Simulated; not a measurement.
# Be chain started as a dimerised line: one chain at several levels of theory

How many channels does the Be chain started as a dimerised line carry, and how sure is the answer?

Program: an electronic-structure code. Level of theory: DFT PBE, plane waves, PAW; relaxation of a chain's period, in the first sound run; inputs show where later runs differ. Results are calculated unless marked as measured.

## (1) Set-up

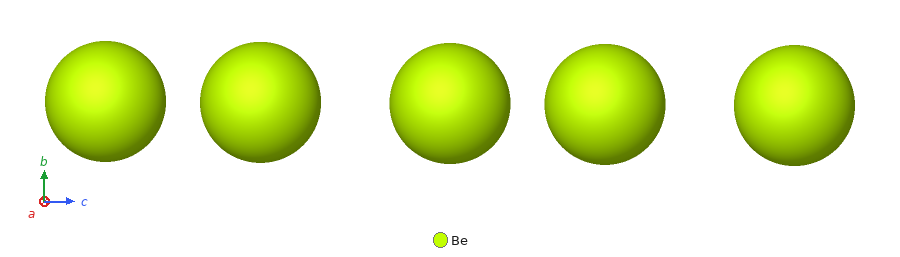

Start, viewed from the side, with the c axis across the page; beryllium green. 1×1×2 cells are drawn. Some periodic images of atoms are drawn too.

The cell holds 2 atoms: 2 Be. Cell: a = 7.500 Å, b = 7.500 Å, c = 3.648 Å, α = 90.0°, β = 90.0°, γ = 90.0°. Vacuum lies along a and b. The structure's axis is c.

## (2) Relaxing the period, level PBE, cutoff 420 eV

Band widths follow the bond lengths, so the chain is relaxed first. The atoms and the third cell vector are free; the box across stays fixed as vacuum. Moments are seeded so that a magnetic state can form if it lies lower. A Fermi-Dirac smearing is set since the result may be a metal. The pressure printed is a third of the stress's trace over the whole box, vacuum included; only the stress along the axis is relaxed.

Contents of input.yaml:

```yaml
crystal:
  lattice:
    - [7.5, 0.0, 0.0]
    - [0.0, 7.5, 0.0]
    - [0.0, 0.0, 3.648]
  atoms:
    - { symbol: Be, position: [0.5, 0.5, 0.0], spin: 0.5 }
    - { symbol: Be, position: [0.5, 0.5, 0.45], spin: 0.5 }
magnetization:
  spin_polarized: true
kpoints:
  mp_grid: { grid: [1, 1, 22] }
scf:
  occupations: { method: fermi_dirac, width: 0.05 }
hamiltonian:
  xc: pbe
relax:
  cell: { fix: [a, b, alpha, beta, gamma] }
  max_steps: 60
```

The run is started by

```bash
$ dft run input.yaml --threads 4 --pin off --max-ram 8192MiB --backend cpu --events-out ev --progress --plain --runs-dir out
```

Numbers of over 12 decimals in the logs are rounded to 6 here.

What it wrote:

```text
Engine: dft, aarch64-unknown-linux-gnu
Pseudopotentials: kind: paw
Pseudopotential: Be, paw, valence charge 2, recommended cutoff 420 eV (normal), Be.paw
Functional definition: PBE
  parameter kappa = 0.804
  parameter beta = 0.066725
  exchange = pbe_x(kappa = kappa, mu = beta*pi^2/3)
  correlation = pbe_c(beta = beta)
Crystal: 2 atoms, lattice volume = 205.200 Å³
Basis set: ecut = 420 eV, 3997 PW (Γ), exchange–correlation on 108×108×50 points (8 copies of the dense FFT grid, shifted against one another)
Bands: 7, of which v1, the nominal top of the filled ones, is band 2 counted from 1 (1 counted from 0)
Symmetry: 16 space group operations
Space group: P4/mmm (ITA 123), of the structure as read, at distance tolerance 5.9e-5 Å
Magnetic group: BNS 123.339 (UNI 999), of the structure as read, at distance tolerance 5.9e-5 Å
k-points: 12 of 22
Non-local potential: Be, projectors of the file, l = 0: 2, l = 1: 2, l = 2: 1
PAW form: soft (Blöchl's): semilocal exchange-correlation on the pseudo side does not see the compensation charge
PAW one-centre angular grid: Be, 110 points (default); XC on 64 Gauss nodes
Initial density: superposition of atomic densities (neutral atoms: chi_scale 0, normalization atom)
Starting moments: Σ|m| = 1 μB on 2 of 2 sites
Initial wavefunctions: pseudopotential atomic-orbital guess
Functional: x = pbe(κ = 0.804, μ = 0.219515), c = pbe(β = 0.066725)
SCF iter   1: F=—  HF=-180.427889 eV  |F-HF|=—  |Δ(HF+E_count)|=         —  Δρ=2.13e-2 (↑1.71e-2 ↓2.13e-2)  dr2=3.79e0  dr2_m=6.48e-2  M=0.025 μB ∫|m|=0.033 μB  β_m=0.30  ethr=3.10e-3  ⟨swp⟩=6.5  Hψ=1777  notcnv=0
preconditioner: auto → none  [insulator: Δε(μ)=0.257 eV  Ē_g=6.645 eV  σ=0.050 eV  W_gap=0.85  n_scr=8 (ndim 8)  ℏωp=5.2 eV  f_vac=0.489  D(μ)=0.47/eV (n_scr^D=0)  ε∞_Penn≈1.6]
SCF iter   2: F=—  HF=-179.610239 eV  |F-HF|=—  |Δ(HF+E_count)|=   8.18e-1  Δρ=1.02e-2 (↑9.91e-3 ↓1.02e-2)  dr2=1.04e0  dr2_m=1.08e-2  M=0.295 μB ∫|m|=0.295 μB  β_m=0.30  ethr=3.10e-3  ⟨swp⟩=2.6  Hψ=528  notcnv=0  defer=10
preconditioner: auto → LDOS  [metal: Δε(μ)=0.022 eV  Ē_g=5.997 eV  σ=0.050 eV  W_gap=0.11  n_scr=8 (ndim 8)  ℏωp=5.2 eV  f_vac=0.524  D(μ)=2.81/eV (n_scr^D=8)]
spin=Collinear: LDOS preconditioning applied to the charge; magnetization (m = ρ↑ − ρ↓) channel mixes plain (no charge-response kernel on spin).
SCF iter   3: F=—  HF=-179.374732 eV  |F-HF|=—  |Δ(HF+E_count)|=   2.36e-1  Δρ=3.08e-3 (↑1.91e-3 ↓3.08e-3)  dr2=8.55e-2  dr2_m=1.89e-3  M=0.732 μB ∫|m|=0.732 μB  β_m=1.00  ethr=3.10e-3  ⟨swp⟩=2.9  Hψ=392  notcnv=0  defer=10
SCF iter   4: F=—  HF=-179.359276 eV  |F-HF|=—  |Δ(HF+E_count)|=   1.55e-2  Δρ=2.35e-3 (↑2.35e-3 ↓6.63e-4)  dr2=9.86e-3  dr2_m=3.11e-3  M=0.735 μB ∫|m|=0.735 μB  β_m=1.00  ethr=2.14e-3  ⟨swp⟩=2.7  Hψ=338  notcnv=0  defer=10
SCF iter   5: F=—  HF=-179.369648 eV  |F-HF|=—  |Δ(HF+E_count)|=   1.04e-2  Δρ=1.16e-3 (↑5.79e-4 ↓1.16e-3)  dr2=2.32e-3  dr2_m=1.33e-3  M=0.808 μB ∫|m|=0.808 μB  β_m=1.00  ethr=2.47e-4  ⟨swp⟩=2.6  Hψ=347  notcnv=0  defer=9
SCF iter   6: F=—  HF=-179.371620 eV  |F-HF|=—  |Δ(HF+E_count)|=   1.97e-3  Δρ=5.02e-4 (↑2.65e-4 ↓5.02e-4)  dr2=5.51e-4  dr2_m=2.49e-4  M=0.834 μB ∫|m|=0.834 μB  β_m=1.00  ethr=5.80e-5  ⟨swp⟩=2.5  Hψ=287  notcnv=0  defer=9
SCF iter   7: F=—  HF=-179.371673 eV  |F-HF|=—  |Δ(HF+E_count)|=   5.35e-5  Δρ=1.16e-4 (↑1.13e-4 ↓1.16e-4)  dr2=1.51e-5  dr2_m=2.21e-5  M=0.840 μB ∫|m|=0.840 μB  β_m=0.30  ethr=1.38e-5  ⟨swp⟩=2.3  Hψ=260  notcnv=0  defer=9
Mixer restart at iter 7: flushing history
spin-set hold released at iteration 7 (site moments contracting): the magnetisation degrees of freedom join the quasi-Newton model from the next iteration; the mixer history was flushed
SCF iter   8: F=—  HF=-179.371558 eV  |F-HF|=—  |Δ(HF+E_count)|=   1.15e-4  Δρ=8.04e-5 (↑8.04e-5 ↓8.00e-5)  dr2=8.67e-6  dr2_m=1.07e-5  M=0.840 μB ∫|m|=0.840 μB  β_m=0.65  ethr=3.77e-7  ⟨swp⟩=2.2  Hψ=258  notcnv=0  defer=8
SCF iter   9: F=—  HF=-179.371450 eV  |F-HF|=—  |Δ(HF+E_count)|=   1.08e-4  Δρ=9.32e-6 (↑9.32e-6 ↓7.68e-6)  dr2=5.02e-7  dr2_m=6.48e-8  M=0.839 μB ∫|m|=0.839 μB  β_m=0.82  ethr=2.17e-7  ⟨swp⟩=2.0  Hψ=277  notcnv=0  defer=8
SCF iter  10: F=—  HF=-179.371353 eV  |F-HF|=—  |Δ(HF+E_count)|=   9.68e-5  Δρ=3.67e-6 (↑3.67e-6 ↓2.30e-6)  dr2=9.56e-8  dr2_m=8.33e-9  M=0.839 μB ∫|m|=0.839 μB  β_m=0.91  ethr=2.50e-9  ⟨swp⟩=4.2  Hψ=404  notcnv=0
SCF iter  11: F=—  HF=-179.371353 eV  |F-HF|=—  |Δ(HF+E_count)|=   4.57e-8  Δρ=1.11e-6 (↑9.59e-7 ↓1.11e-6)  dr2=5.67e-9  dr2_m=6.16e-10  M=0.839 μB ∫|m|=0.839 μB  β_m=0.84  ethr=2.39e-9  ⟨swp⟩=3.8  Hψ=373  notcnv=0
SCF iter  12: F=-179.371353 eV  HF=-179.371353 eV  |F-HF|=6.06e-10  |Δ(HF+E_count)|=   2.67e-9  Δρ=4.35e-7 (↑3.23e-7 ↓4.35e-7)  dr2=2.50e-10  dr2_m=1.81e-10  M=0.839 μB ∫|m|=0.839 μB  ethr=1.42e-10  ⟨swp⟩=3.0  Hψ=338  notcnv=0
SCF 1 converged in 12 iterations: F = -179.371353 eV  dr2 = 2.50e-10
  greatest PAW one-centre occupation: 0.557 electrons in one spin orbital (limit 2), on the Be atom at site 1 (counted from 0), in its partial waves of l = 1
relax step   1: F+E_penalty+E_count = -179.37135274 eV  Δ(F+E_penalty+E_count) = +0.000e0 eV  max|allowed force component| = 5.833e0 eV/Å  Δτ_max = 0.0000 Å  P = +3.244 GPa  Ω = 205.200 Å³  fix = [a, b, alpha, beta, gamma]  reactions: a -0.016, b -0.016 GPa  (12 SCF iters, dr2 threshold 1.00e-7 eV, accepted)
Crystal: 2 atoms, lattice volume = 215.213 Å³
Basis set: ecut = 420 eV, 4213 PW (Γ), exchange–correlation on 108×108×50 points (8 copies of the dense FFT grid, shifted against one another)
Initial density: handed on by an earlier stage of this run
Starting moments: Σ|m| = 1 μB on 2 of 2 sites; this step starts from the density that it was given
Initial wavefunctions: those handed on with the density
iter 1 solved again at ethr=9.35e-4 eV; its pass at ethr=3.10e-3 eV (dr2=3.74e-2 eV) is discarded
SCF iter   1: F=—  HF=-180.252917 eV  |F-HF|=—  |Δ(HF+E_count)|=         —  Δρ=2.90e-3 (↑2.90e-3 ↓1.70e-3)  dr2=3.68e-2  dr2_m=2.71e-3  M=0.704 μB ∫|m|=0.704 μB  β_m=0.30  ethr=9.35e-4  ⟨swp⟩=1.0  Hψ=2007  notcnv=0
preconditioner: auto → LDOS  [metal: Δε(μ)=0.104 eV  Ē_g=5.235 eV  σ=0.050 eV  W_gap=0.42  n_scr=8 (ndim 8)  ℏωp=5.1 eV  f_vac=0.560  D(μ)=2.59/eV (n_scr^D=8)]
spin=Collinear: LDOS preconditioning applied to the charge; magnetization (m = ρ↑ − ρ↓) channel mixes plain (no charge-response kernel on spin).
SCF iter   2: F=—  HF=-180.250133 eV  |F-HF|=—  |Δ(HF+E_count)|=   2.78e-3  Δρ=2.05e-3 (↑2.05e-3 ↓1.15e-3)  dr2=1.35e-2  dr2_m=2.23e-3  M=0.667 μB ∫|m|=0.667 μB  β_m=0.55  ethr=9.19e-4  ⟨swp⟩=2.0  Hψ=211  notcnv=0
[...]
SCF iter  14: F=-180.591363 eV  HF=-180.591363 eV  |F-HF|=7.19e-12  |Δ(HF+E_count)|=  5.08e-10  Δρ=4.19e-8 (↑4.19e-8 ↓2.79e-8)  dr2=1.60e-11  dr2_m=1.05e-13  M=0.000 μB ∫|m|=0.000 μB  ethr=7.08e-11  ⟨swp⟩=1.2  Hψ=458  notcnv=0
WARN: the starting moments were not kept: the SCF closed with an absolute magnetisation of 2.5e-6 μB, where they sum to 1 μB in size (2 sites). That is at most 0.1 of that sum. Measured as dr2_m measures the in/out step, that magnetisation stands 1.5e-12 eV from none, at or under the dr2_threshold of 2.0e-7 eV: it is no larger than a step whose dr2_m would equal this threshold. The system may hold no moment; this SCF [...]
SCF 3 converged in 14 iterations: F = -180.591363 eV  dr2 = 1.60e-11
  greatest PAW one-centre occupation: 0.451 electrons in one spin orbital (limit 2), on the Be atom at site 1 (counted from 0), in its partial waves of l = 0
relax step   3: F+E_penalty+E_count = -180.59136338 eV  Δ(F+E_penalty+E_count) = -3.329e-1 eV  max|allowed force component| = 5.564e-1 eV/Å  Δτ_max = 0.0221 Å  P = +1.067 GPa  Ω = 225.131 Å³  energy of the carried Pulay correction = -3.033e-4 eV  fix = [a, b, alpha, beta, gamma]  reactions: a -0.078, b -0.078 GPa  (14 SCF iters, dr2 threshold 2.00e-7 eV, accepted)
[...]
relax step   4: F+E_penalty+E_count = -180.73977279 eV  Δ(F+E_penalty+E_count) = -1.484e-1 eV  max|allowed force component| = 2.480e-1 eV/Å  Δτ_max = 0.0059 Å  P = +0.339 GPa  Ω = 235.391 Å³  energy of the carried Pulay correction = -4.488e-4 eV  fix = [a, b, alpha, beta, gamma]  reactions: a -0.091, b -0.091 GPa  (9 SCF iters, dr2 threshold 2.00e-7 eV, accepted)
[...]
relax step   5: F+E_penalty+E_count = -180.76702429 eV  Δ(F+E_penalty+E_count) = -2.725e-2 eV  max|allowed force component| = 7.391e-4 eV/Å  Δτ_max = 0.0076 Å  P = -0.047 GPa  Ω = 242.051 Å³  energy of the carried Pulay correction = -5.397e-4 eV  fix = [a, b, alpha, beta, gamma]  reactions: a -0.095, b -0.095 GPa  (7 SCF iters, dr2 threshold 2.00e-7 eV, accepted)
[...]
relax step   6: F+E_penalty+E_count = -180.76707200 eV  Δ(F+E_penalty+E_count) = -4.771e-5 eV  max|allowed force component| = 1.105e-4 eV/Å  Δτ_max = 0.0000 Å  P = -0.063 GPa  Ω = 242.362 Å³  energy of the carried Pulay correction = -5.438e-4 eV  fix = [a, b, alpha, beta, gamma]  reactions: a -0.095, b -0.095 GPa  (6 SCF iters, dr2 threshold 6.52e-9 eV, accepted)
Basis set: ecut = 420 eV, 4695 PW (Γ), exchange–correlation on 108×108×60 points (8 copies of the dense FFT grid, shifted against one another)
Initial wavefunctions: pseudopotential atomic-orbital guess (no wavefunctions were taken with the density)
iter 1 solved again at ethr=6.38e-8 eV; its pass at ethr=3.10e-3 eV (dr2=2.55e-6 eV) is discarded
SCF iter   1: F=—  HF=-180.769952 eV  |F-HF|=—  |Δ(HF+E_count)|=         —  Δρ=4.25e-5 (↑4.25e-5 ↓4.25e-5)  dr2=1.98e-6  dr2_m=7.84e-14  M=-0.000 μB ∫|m|=0.000 μB  β_m=0.30  ethr=6.38e-8  ⟨swp⟩=2.9  Hψ=2040  notcnv=0
preconditioner: auto → none  [insulator: Δε(μ)=0.396 eV  Ē_g=4.923 eV  σ=0.050 eV  W_gap=0.96  n_scr=8 (ndim 8)  ℏωp=4.8 eV  f_vac=0.558  D(μ)=0.23/eV (n_scr^D=0)  ε∞_Penn≈1.9]
SCF iter   2: F=—  HF=-180.769963 eV  |F-HF|=—  |Δ(HF+E_count)|=   1.06e-5  Δρ=3.00e-5 (↑3.00e-5 ↓3.00e-5)  dr2=9.39e-7  dr2_m=5.27e-14  M=-0.000 μB ∫|m|=0.000 μB  β_m=0.63  ethr=4.95e-8  ⟨swp⟩=1.9  Hψ=208  notcnv=0
SCF iter   3: F=—  HF=-180.769965 eV  |F-HF|=—  |Δ(HF+E_count)|=   2.61e-6  Δρ=1.47e-6 (↑1.47e-6 ↓1.47e-6)  dr2=2.57e-9  dr2_m=2.46e-15  M=-0.000 μB ∫|m|=0.000 μB  β_m=0.67  ethr=2.35e-8  ⟨swp⟩=2.0  Hψ=216  notcnv=0
SCF iter   4: F=—  HF=-180.769965 eV  |F-HF|=—  |Δ(HF+E_count)|=   2.93e-8  Δρ=8.79e-8 (↑8.79e-8 ↓8.79e-8)  dr2=2.75e-11  dr2_m=4.09e-16  M=-0.000 μB ∫|m|=0.000 μB  β_m=0.84  ethr=6.42e-11  ⟨swp⟩=2.0  Hψ=216  notcnv=0
SCF iter   5: F=-180.769965 eV  HF=-180.769965 eV  |F-HF|=1.12e-11  |Δ(HF+E_count)|=   5.49e-9  Δρ=1.05e-8 (↑1.05e-8 ↓1.05e-8)  dr2=3.64e-13  dr2_m=4.23e-17  M=-0.000 μB ∫|m|=0.000 μB  ethr=1.00e-12  ⟨swp⟩=5.0  Hψ=464  notcnv=0
the starting moments were not kept: the SCF closed with an absolute magnetisation of 7.2e-9 μB, where they sum to 1 μB in size (2 sites). That is at most 0.1 of that sum. Measured as dr2_m measures the in/out step, that magnetisation stands 7.5e-18 eV from none, at or under the dr2_threshold of 2.0e-11 eV: it is no larger than a step whose dr2_m would equal this threshold.
SCF 7 converged in 5 iterations: F = -180.769965 eV  dr2 = 3.64e-13
  greatest PAW one-centre occupation: 0.419 electrons in one spin orbital (limit 2), on the Be atom at site 1 (counted from 0), in its partial waves of l = 0
relax step   7: F+E_penalty+E_count = -180.76996532 eV  Δ(F+E_penalty+E_count) = -2.893e-3 eV  max|allowed force component| = 1.101e-4 eV/Å  Δτ_max = 0.0000 Å  P = -0.052 GPa  Ω = 242.362 Å³  fix = [a, b, alpha, beta, gamma]  reactions: a -0.091, b -0.091 GPa  stress off target by 2.56e-2 GPa on what of the cell is left free  SCF on the basis re-selected at this cell (its energy is not comparable with the rows above)  (5 SCF iters)
basis re-selected at this cell: Δ(F+E_penalty+E_count) = -2.893e-3 eV, ΔP = +0.011 GPa vs the last step (what re-selecting the basis moved, of the pressure what is left beyond the Pulay correction that the steps carried, after the strain that the cell walked since its last selection, with what the two solves' SCF thresholds leave and, on support functions, any second-order correction that the steps lacked; it is no measure of the basis error at this ecutwfc). The dense FFT grid was sized anew with the basis: this SCF ran on 54×54×30 points, the steps before it on 54×54×25, so part of this shift can come from that change (see relax.cell in the input reference). [rest of the remark cut]
SCF converged after 5 iterations
Magnetization: -0.0000 μB (2.0000 up, 2.0000 down)
Absolute magnetization: 0.0000 μB (∫|ρ↑−ρ↓|, with the PAW one-centre terms)
Spin contamination: 0.0000 ħ² per cell (⟨S²⟩ above its minimum at these occupations)
Per-site moments (μB) at R_I (Å): [(-7.828081810706945e-10, 0.888655), (-7.828081819538224e-10, 0.888655)]
Free energy (F): -180.769965 eV
Harris-Foulkes:  -180.769965 eV  (|F-HF|=1.12e-11)
Internal energy: -180.766716 eV  (E = F + TS)
E sigma→0 (E₀):  -180.768341 eV
Entropy (-TS):   -0.003250 eV (-1.625 meV/atom)
Fermi energy:    -2.366311 eV
--- Per-component energies (eV) ---
  E_band       = -18.918668
  E_kinetic    = 30.404367
  E_local      = -96.583428  (includes V_loc(G=0)·N_el)
  E_nonlocal   = 11.695315
  E_hartree    = 36.052036
  E_xc         = -33.490972
  E_vxc        = -33.470031  (∫ρ·V_xc dr)
  E_paw        = -119.270380  (= ΣΔE_a)
  E_vpaw       = -3.068963  (= ΣTr[D̂ρ^β])
  E_aug_tail   = -0.000001  (compensation charges beyond the density's cutoff)
  E_ewald      = -9.573653
  E_smearing   = -0.003250  (= −TS)
  E_closure    = 0.000000  (closes the sum)
  Σ components = -180.769965   (vs F -180.769965, Δ=0.00e0)
--- Forces (eV/Å), atoms counted from 1 ---
  atom   1  Be     0.00000000     0.00000000     0.00011009
  atom   2  Be     0.00000000     0.00000000    -0.00011009
  max |Σ_I F_I| component: 5.05e-29 eV/Å
--- Stress (GPa, compression-positive) ---
       -0.090890       0.000000       0.000000
        0.000000      -0.090890       0.000000
        0.000000       0.000000       0.025601
  P = ⅓ Tr σ = -0.0521 GPa (-0.521 kbar)
--- Relaxed structure (6 steps of the walk, 6 accepted, 1 SCFs on fresh bases) ---
  F+E_penalty+E_count = -180.76996532 eV   max|allowed force component| = 1.101e-4 eV/Å   (the final SCF, on the basis selected at the relaxed cell)
  cell:  # Å, volume = 242.3615 Å³
    - [7.5, 0.0, 0.0]
    - [0.0, 7.5, 0.0]
    - [0.0, 0.0, 4.308650]
  atoms:
    - { symbol: Be, position: [0.5, 0.5, -0.025001] }
    - { symbol: Be, position: [0.5, 0.5, 0.475001] }
```

Elapsed: 6.9 s, on 4 threads of Arm Neoverse V2, shared host; peak memory 0.42 GiB; 25 s of CPU time.

The steps of the relaxation:

```
step  energy less that of the first step (eV)  largest force component (eV/Å)  pressure (GPa)  volume (Å³)
   1                                   0.0000                          5.8333            3.24       205.20
   2                                  -0.8871                          1.7998            1.88       215.21
   3                                  -1.2200                          0.5564            1.07       225.13
   4                                  -1.3684                          0.2480            0.34       235.39
   5                                  -1.3957                          0.0007           -0.05       242.05
   6                                  -1.3957                          0.0001           -0.06       242.36
  7*                                  -1.3986                          0.0001           -0.05       242.36
```

Relaxation steps marked * repeat the geometry before them on a plane-wave basis chosen anew for their cell, so energy and pressure can jump there.

The run keeps the 16 symmetry operations that it works with, so distortions that break them were not tested.

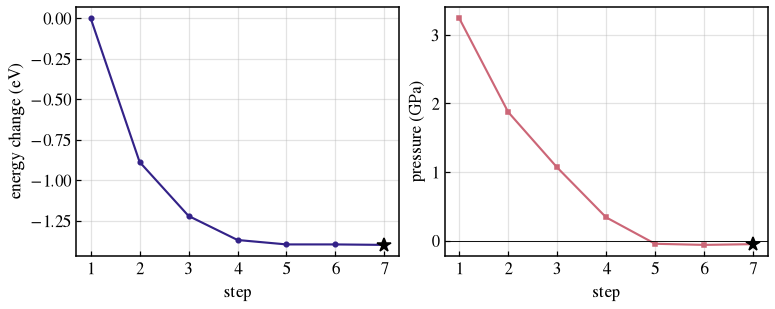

Energy and pressure along the relaxation. Stars mark steps on a basis chosen anew.

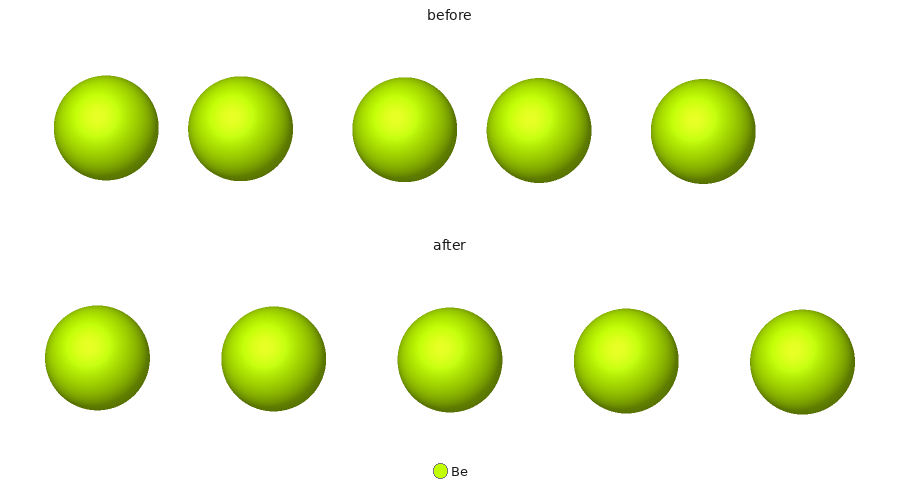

Before and after, at one scale.

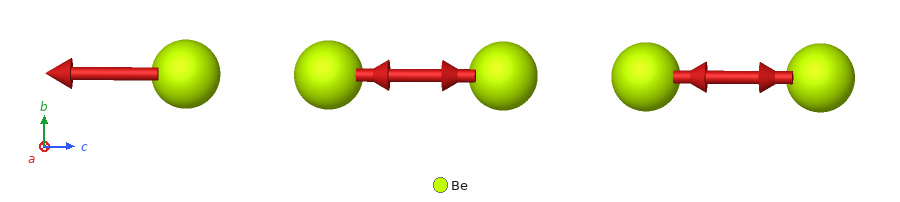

Displacements in the relaxation, exaggerated, measured against the changing cell; the longest in the cell stands for 0.11 Å. 1×1×2 cells are drawn. Some periodic images of atoms are drawn too.

```
cell as run  before  after   change
      c (Å)   3.648  4.309  +18.1 %
```

The atoms that moved most (Å, along periodic axes as changes of fractional coordinates times the final cell, across vacuum about the mean position):

```csv
atom,dx,dy,dz,length
Be1,0.000,0.000,-0.108,0.108
Be2,0.000,0.000,0.108,0.108
```

Final coordinates:

```xyz
2
Lattice="7.5000 0.0000 0.0000 0.0000 7.5000 0.0000 0.0000 0.0000 4.3086" Properties=species:S:1:pos:R:3
Be    3.7500    3.7500   -0.1077
Be    3.7500    3.7500    2.0466
```

Numbers from this step:

| Item | Value |
| --- | --- |
| energy at zero smearing | -180.7683 eV |
| cell length along the wire | 4.309 Å |

The cell's length comes to 4.309 Å with no moment. The two atoms stand evenly on a line, so the true period is half of it. That is +18 % against the start, more than a small adjustment.

The cell grew by 18.1 % in its periodic edges. From the first step to the last the energy fell by 1.399 eV, across changes of basis, and the largest move was 0.11 Å (Be1 and 1 other atom alike).

[end of part 1 of 4]

[Logs are printed without paths, hosts, clocks, repeated set-up lines and the standing remarks that a program may print on its own settings, such as how far it seeks lower states.]

[Hosts, paths, dates, database ids (printed as entryN), source tags and the programs' standing remarks are cut or masked in the printed files.]
